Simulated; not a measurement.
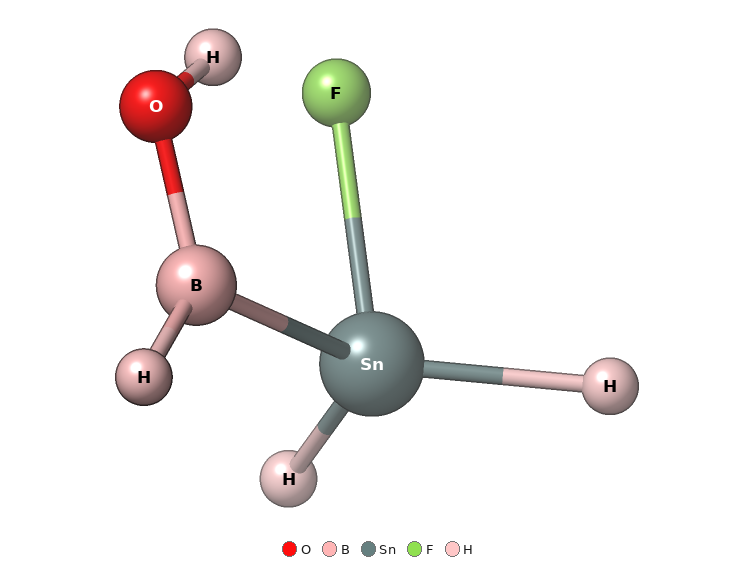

Depth is shown by fading: the farther an atom, the more it takes the colour of the background. The computed structure is the end point of a PBE-D4/def2-SVP optimisation. No frequency run is at hand to confirm it as a minimum.

List the symmetry elements and name the point group.

It has 1 mirror plane, so the point group is Cs. The group has 2 operations. The geometry is achiral, and symmetry allows a dipole moment.

The calculation behind this (8 atoms in its input) took 21 s on 2 threads of AMD EPYC 7B13. The host was shared, and the program was a development build.
